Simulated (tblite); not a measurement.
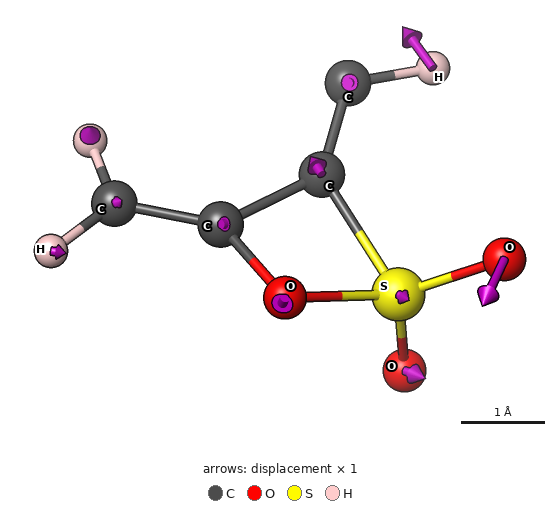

A relaxation of C₄H₃O₃S (multiplicity 2). The starting structure is drawn; purple arrows show the displacements, at their true length. The two geometries are superimposed by the best rigid fit.

Style: ball-and-stick. Shown at a tilt.

The calculation used GFN2-xTB geometry optimisation, gas phase (tblite). 

Q: What happened in the run?

A: The largest move after the best rigid fit is that of an O atom, 0.88 Å. By element the largest moves are O 0.88 Å, H 0.75 Å, C 0.35 Å, S 0.19 Å. Among the contacts that change: C–S 1.767 → 2.253 Å, C–C 1.305 → 1.214 Å, C–C 1.495 → 1.435 Å, C–O 1.416 → 1.362 Å. Bond angles that change, for instance: C–C–H 121.5° → 169.8°, C–C–C 137.3° → 162.7°, C–C–O 92.0° → 112.5°. The energy falls by 1.266 eV in 68 geometry steps. Cost: 0.26 s on 1 thread of AMD EPYC 9R45 96-Core Processor, with other jobs on the host.
